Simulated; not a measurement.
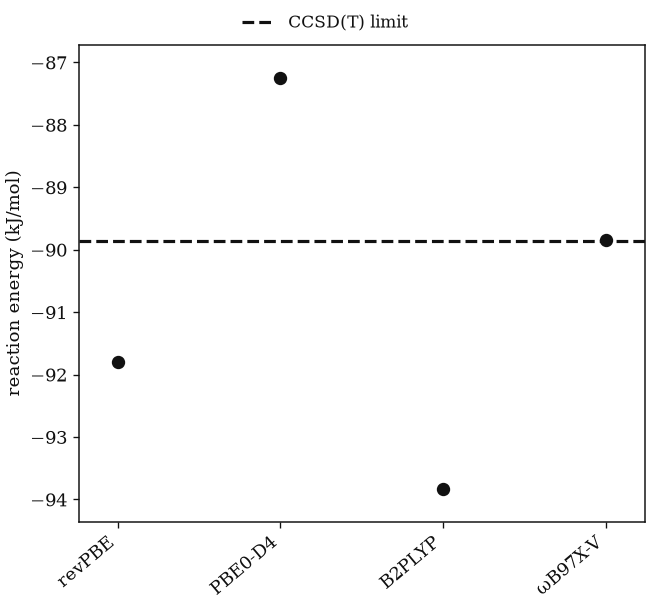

Electronic reaction energy of CH₆AlNS ([AlH2][NH]CS) + H₂ ([H][H]) → CH₄S (CS) + AlNH₄ ([NH2][AlH2]) (SMILES in brackets) at several levels (functionals in def2-TZVPP unless a basis is named), isolated molecules at PBE0-D4 triple-zeta geometries, minima by their frequencies, no zero-point or thermal terms. The line is frozen-core CCSD(T) at the basis limit (MP2 extrapolated from triple and quadruple zeta, plus CCSD(T) less MP2 in a smaller set). B2PLYP holds a correlation term that converges slowly with the basis, so part of the distance to the limit is basis error. No dispersion term is added to revPBE and B2PLYP.

Which level comes closest to the line (CCSD(T) limit), and which misses most?

Closest ωB97X-V (−89.8 kJ/mol), against −89.9 kJ/mol; farthest B2PLYP (−93.8 kJ/mol).

What do zero-point energy and temperature add?

Zero-point change 18.9 kJ/mol; at 298.15 K and 1 bar the CCSD(T) limit plus thermal terms gives an enthalpy of reaction of −74.5 and a free energy of −85.9 kJ/mol (harmonic PBE0-D4 modes, ideal gas).

Note: one conformer of each flexible molecule.
